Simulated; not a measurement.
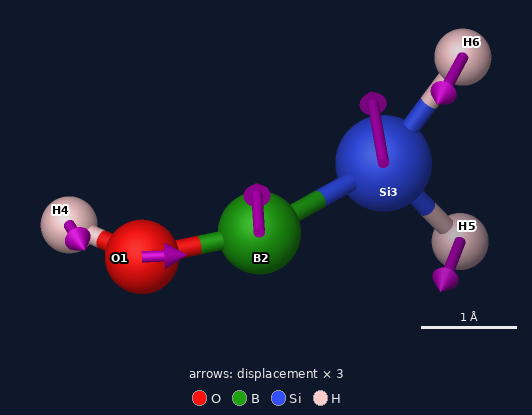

This is a relaxation of BSiH₃O. The starting structure is drawn; purple arrows show the displacements, 3 times their true length. The two geometries are superimposed by the best rigid fit.

Style: ball-and-stick. Shown at a tilt.

Method: RKS PBE0-D4/def2-TZVP. Settings: force threshold 0.005 eV/Å; at most 200 steps.

> Atoms of which element are displaced furthest, and by how much?

Silicon: up to 0.46 Å, against 0.32 Å for hydrogen.

> What did the optimiser do to the structure, and how much energy did it gain?

The atom that moves furthest after the best rigid fit is Si3 (0.46 Å). By element the largest moves are Si 0.46 Å, H 0.32 Å, B 0.32 Å, O 0.16 Å. Among the contacts that change: B2–Si3 1.834 → 1.910 Å, Si3–H5 1.462 → 1.505 Å, O1–B2 1.308 → 1.297 Å. Bond angles that change, for instance: B2–Si3–H6 122.6° → 96.2°, B2–Si3–H5 121.5° → 96.2°, O1–B2–Si3 154.6° → 166.7°. After 9 accepted moves (10 points after the start) the energy has fallen by 7.37 kcal/mol. Largest force component: 0.65 eV/Å at the start, 0.0023 eV/Å at the end. The line search rejected the trial step at point 3 of the run, counted from 0. Cost: 15 s on 2 threads of AMD EPYC 7B13, on a shared host.
